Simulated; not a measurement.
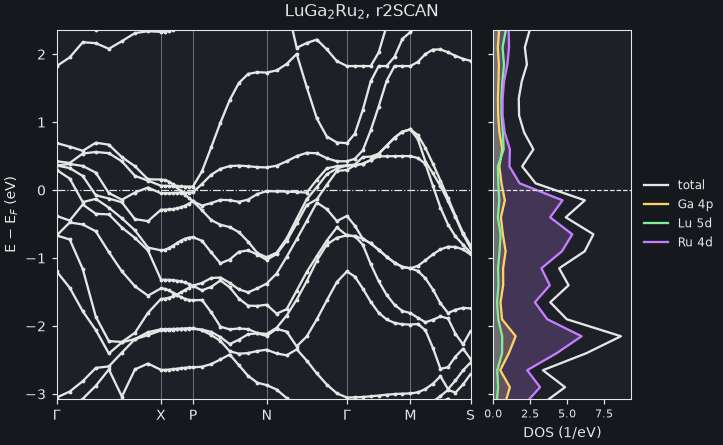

Band structure and density of states. Energies are counted from the Fermi level. The path runs straight from each named point to the next. The partial curves are projected on Löwdin-orthogonalised atomic shells.

The material is LuGa$_{2}$Ru$_{2}$, space group I4/mmm, 5 atoms in the cell, a structure borrowed from another compound; a = 4.19 Å, b = 4.19 Å, c = 5.70 Å, α = 68.43°, β = 68.43°, γ = 90.00°.

Computed with an electronic-structure code: DFT with r2SCAN, PAW plane waves, no spin polarisation, 7×7×5 k mesh, 500 eV cutoff, Gaussian smearing of 0.029 eV.

Question: Is there a gap at the Fermi level?

Answer: A metal: bands cross the Fermi level along this path.

Question: What carries the states at the Fermi level?

Answer: By projected weight, the states within 0.3 eV of the Fermi level are Ru 4d (75 %) and Ga 4p (15 %).

The structure was built from a prototype or by substitution, so it need not be a known phase. Spin-orbit coupling is left out, which matters for Lu.

Cost: the run behind this (5 atoms in its input) needed 1.8 min of wall time on one thread (processor not recorded). The program was a development build.
